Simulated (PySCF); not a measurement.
**C$_{4}$H$_{7}$NSeSi: density, localisation and related maps**

```yaml
atoms:
  - { symbol: C, position_ang: [-1.7949, -0.5300, 0.5930] }
  - { symbol: C, position_ang: [-0.9629, 0.3710, 0.0731] }
  - { symbol: C, position_ang: [-1.1381, 1.7461, 0.3694] }
  - { symbol: N, position_ang: [-1.2634, 2.8648, 0.5858] }
  - { symbol: C, position_ang: [0.2250, 0.1029, -0.7877] }
  - { symbol: Si, position_ang: [1.8548, 0.1122, 0.2436] }
  - { symbol: Se, position_ang: [0.1029, -1.5675, -1.8429] }
  - { symbol: H, position_ang: [-1.6923, -1.5805, 0.3732] }
  - { symbol: H, position_ang: [-2.6097, -0.2398, 1.2339] }
  - { symbol: H, position_ang: [0.2975, 0.8790, -1.5567] }
  - { symbol: H, position_ang: [1.9023, 1.3804, 0.9657] }
  - { symbol: H, position_ang: [2.9573, -0.0437, -0.6987] }
  - { symbol: H, position_ang: [1.7583, -1.0231, 1.1642] }
  - { symbol: H, position_ang: [0.3626, -2.4725, -0.7381] }
```

Geometry: GFN2-xTB.

The calculation used CAM-B3LYP/def2-SVPD, SCF density, gas phase in PySCF 2.14.0.

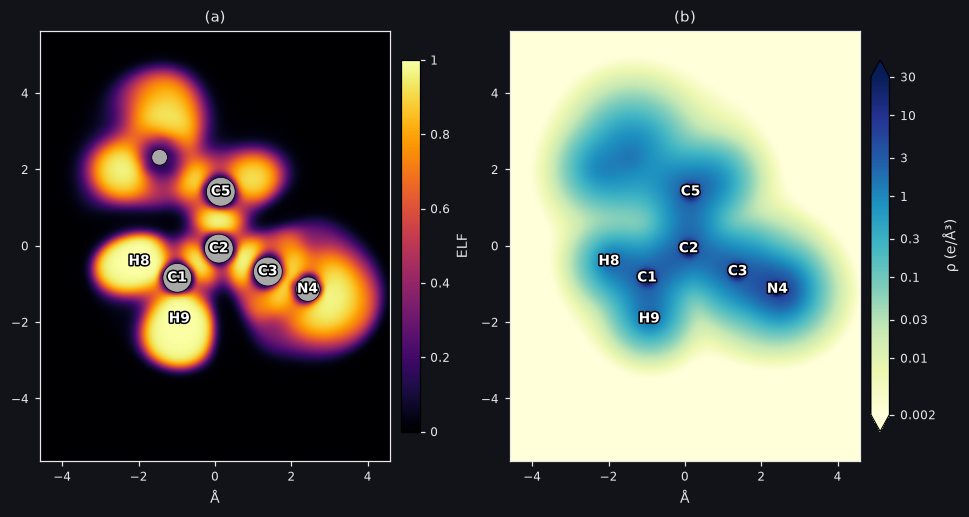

Figure 1. (a) electron localisation function; (b) electron density on the plane of atoms C2, C1 and H8. Grey discs cover the atomic cores in the ELF map.

> What do the fields say about this system?

The section cuts through C, N and H sites.
C–N (1.15 Å): ρ is about 3.6 e/Å³ halfway; the ELF peaks at about 0.85 between the atoms; a multiple bond.
C–C (1.33 Å): the density is about 2.3 e/Å³ at the midpoint; the ELF peaks at about 0.95 between the atoms (a multiple bond).
C–H (1.08 Å): ρ is about 2 e/Å³ halfway; the ELF climbs to about 1 towards the hydrogen, as it does in any bond to H; a covalent bond by its length.
C–C (1.42 Å): ρ is about 1.9 e/Å³ halfway; the ELF peaks at about 0.95 between the atoms, as expected for localised, covalent bonding.
C–C (1.49 Å): ρ at the midpoint is about 1.7 e/Å³; the ELF peaks at about 0.95 between the atoms: a shared electron pair.
The ELF also peaks beside N4 and Se7, away from the bonds: lone-pair regions.

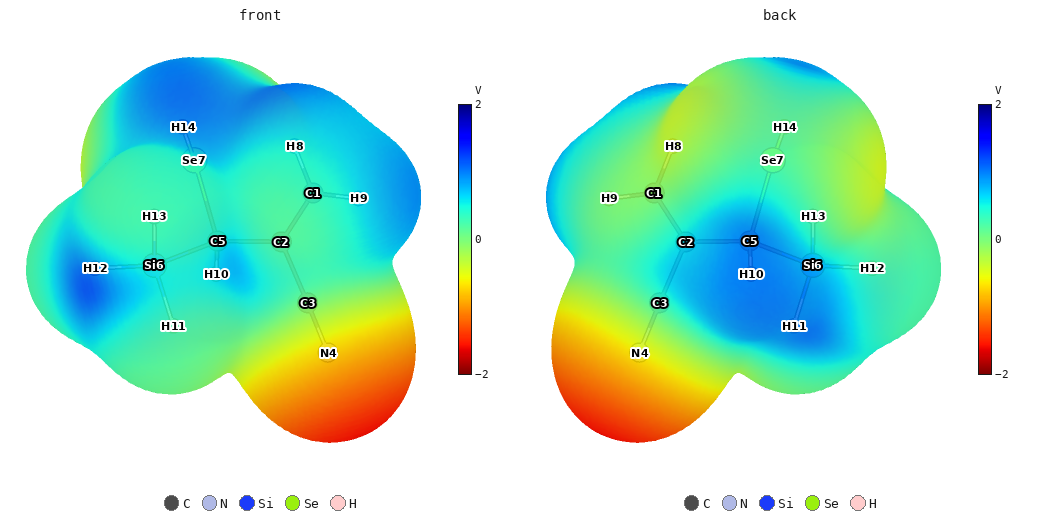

Figure 2. The molecular electrostatic potential painted on the density surface at 0.001 e/bohr³, seen from the front and from behind; the colour scale runs from red (negative) to blue (positive).

> Describe the electrostatic potential map.

The most negative region (about −1.6 V) lies over N4, the most positive (about +1.1 V) over Si6 and H14. N4 is a likely acceptor of a hydrogen bond.

Timing: the TDDFT CAM-B3LYP/def2-SVPD run behind this (14 atoms in its input) took 2 min on one thread of Arm Neoverse N1, with a peak memory of 1 GiB. The host was shared with other jobs.
